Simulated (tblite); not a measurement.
**Frequency calculation of C$_{2}$H$_{3}$Al**

The run: frequency calculation of C$_{2}$H$_{3}$Al (ethynylalumane), SMILES C#[C][AlH2]. Method and program: GFN2-xTB harmonic vibrations, gas phase (tblite 0.8.0).

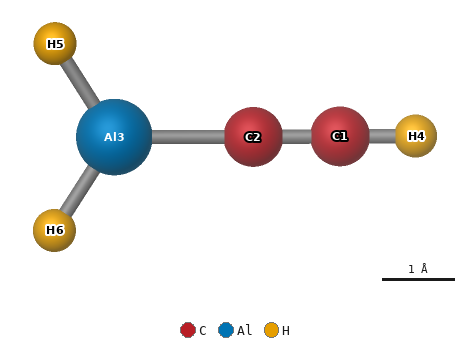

The structure as given in the input (ball-and-stick view, seen on its broad side; atoms are numbered from 1 in the order of the input). Sticks mark near contacts. Bond lengths as drawn: Al–C 1.94 Å, Al–H 1.55 Å, C–C 1.21 Å and C–H 1.06 Å.

## Input file
```
{"job": {"kind": "ir", "xc": "GFN2-xTB", "basis": "xTB"}, "charge": 0, "multiplicity": 1}
C      1.849819     0.355887     0.095798
C      0.658572     0.123950     0.115029
Al    -1.250320    -0.240609     0.139762
H      2.886390     0.557097     0.079453
H     -2.270265     0.610112    -0.659588
H     -1.867951    -1.402456     0.959407
```

The first line tells a small driver script what to run in tblite; the rest is the geometry in Å.

Hardware: 1 CPU thread, shared host.

Launch command:
```bash
OMP_NUM_THREADS=1 python <driver script> task.json out
```

## Log
```
mode    cm-1     km/mol
  1     140.1      0.26
  2     153.0      2.03
  3     455.3    115.36
  4     555.0     14.53
  5     652.7     70.48
  6     691.0     35.82
  7     703.9    120.67
  8     806.2    398.45
  9    1762.8    416.44
 10    1775.1    148.43
 11    2114.9     54.06
 12    3311.9      3.83
ZPE 78.486  H(298)-E 94.140  G(298)-E 11.098 kJ/mol  S 278.53 J/(mol K)
```

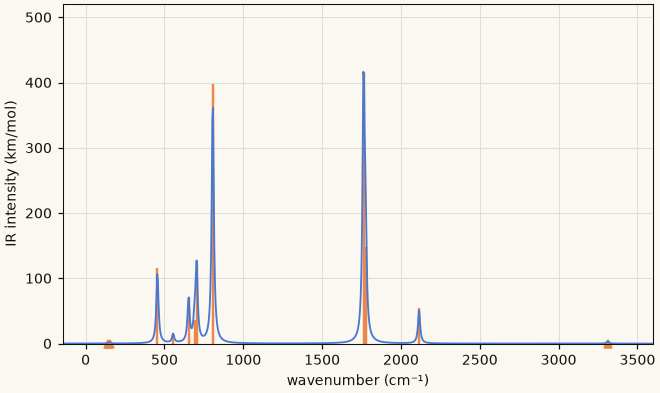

Harmonic infrared spectrum, unscaled: sticks (degenerate modes added up, dark ones marked on the axis) with a Lorentzian envelope of 16 cm⁻¹ full width, scaled to the tallest stick. 12 modes from 140 to 3312 cm⁻¹, none imaginary. The strongest line is at 1763 cm⁻¹ (416 km/mol). All modes, in cm⁻¹ (km/mol): 140 (0.3), 153 (2.0), 455 (115), 555 (14.5), 653 (70), 691 (36), 704 (121), 806 (398), 1763 (416), 1775 (148), 2115 (54), 3312 (3.8).

## Summary

```json
{"quantity": "outcome", "value": "converged"}
{"quantity": "total energy", "value": "−184.8370 eV"}
{"quantity": "zero-point energy", "value": "18.7590 kcal/mol"}
{"quantity": "peak memory", "value": "0.19 GiB"}
```

Time and hardware: the GFN2-xTB harmonic vibrations run behind this (6 atoms in its input) took 0.09 s on one thread of Arm Neoverse V1. The machine was shared with other jobs, which can slow a run.
